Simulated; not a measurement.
**CsRu2: from a guess to a relaxed structure**

Aim: relax a trial structure of CsRu2 and see where it ends.

Computed with an electronic-structure code (DFT PBE, scalar-relativistic, plane waves, PAW, unless a step's input says otherwise).

## 1. Starting point

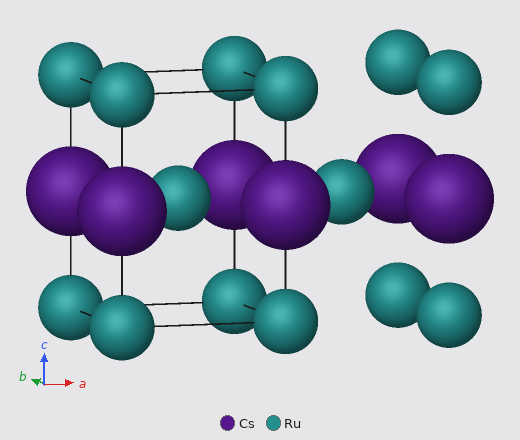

Start, viewed slightly off an axis; caesium purple, ruthenium teal. 2×1×1 cells are drawn. Atoms on the faces are drawn again on the opposite ones.

Coordinates:

```cif
data_structure
_symmetry_space_group_name_H-M 'P 1'
_symmetry_Int_Tables_number 1
_cell_length_a 4.1292
_cell_length_b 4.1292
_cell_length_c 5.6538
_cell_angle_alpha 90.000
_cell_angle_beta 90.000
_cell_angle_gamma 90.000
_cell_volume 96.40
loop_
_atom_site_label
_atom_site_type_symbol
_atom_site_fract_x
_atom_site_fract_y
_atom_site_fract_z
_atom_site_occupancy
Cs1 Cs 0.00000 0.00000 0.50000 1
Ru1 Ru 0.50000 0.50000 0.50000 1
Ru2 Ru 0.00000 0.00000 0.00000 1
```

The cell is invented: random cell by space group and Wyckoff sites (P4/mmm, No. 123). Its size is a rough estimate.

## 2. A first look at the guess

File input.yaml:

```yaml
crystal:
  lattice:
    - [4.12924518, 0.0, 0.0]
    - [0.0, 4.12924518, 0.0]
    - [0.0, 0.0, 5.65381221]
  atoms:
    - { symbol: Cs, position: [0.0, 0.0, 0.5] }
    - { symbol: Ru, position: [0.5, 0.5, 0.5] }
    - { symbol: Ru, position: [0.0, 0.0, 0.0] }
basis:
  ecutwfc: 420
kpoints:
  mp_grid: { grid: [4, 4, 4] }
hamiltonian:
  xc: pbe
scf:
  occupations: { method: gaussian, width: 0.1 }
  lower_state_search: "off"
output:
  forces: true
  stress: true
  eigenvalues: true
```

On the command line:

```bash
dft run input.yaml --threads 1 --pin off --max-ram 2048MiB --backend cpu --events-out ev --progress --plain --runs-dir out
```

What it wrote, shortened:

```text
[...]
SCF converged after 11 iterations
Free energy (F): -17417.567049 eV
[...]
E sigma→0 (E₀):  -17417.517534 eV
Entropy (-TS):   -0.099031 eV (-33.010 meV/atom)
Fermi energy:    8.176838 eV
[...]
--- Forces (eV/Å), atoms counted from 1 ---
  atom   1  Cs     0.00000000     0.00000000     0.00000000
  atom   2  Ru     0.00000000    -0.00000000    -0.00000000
  atom   3  Ru    -0.00000000     0.00000000     0.00000000
[...]
--- Stress (GPa, compression-positive) ---
       -8.000710       0.000000       0.000000
        0.000000      -8.000710      -0.000000
        0.000000      -0.000000      -8.860791
  P = ⅓ Tr σ = -8.2874 GPa (-82.874 kbar)
--- Band table (eV; the first three rows and the last of 18) ---
  k-point 0: bands = ["-63.1368", "-62.9823", "-33.2407", "-33.1837", "-33.1837", "-33.1414", "-33.0488", "-33.0488", "-13.8411", "-0.8814", "-0.3737", "-0.3737", "5.9515", "6.1061", "6.7666", "6.8102", "7.1353", "7.1353", "7.6686", "7.7318", "8.2353", "8.2409", "8.2409", "10.0306", "11.9932"]
[...]
```

Wall time 6.1 s (1 thread of Arm Neoverse N1, shared host); peak memory 0.39 GiB.

From the probe: pressure -8.3 GPa, largest force 0.00 eV/Å, gap on this mesh none (metal). A guess like this is first relaxed loosely on the coarse mesh.

[end of part 1 of 3]
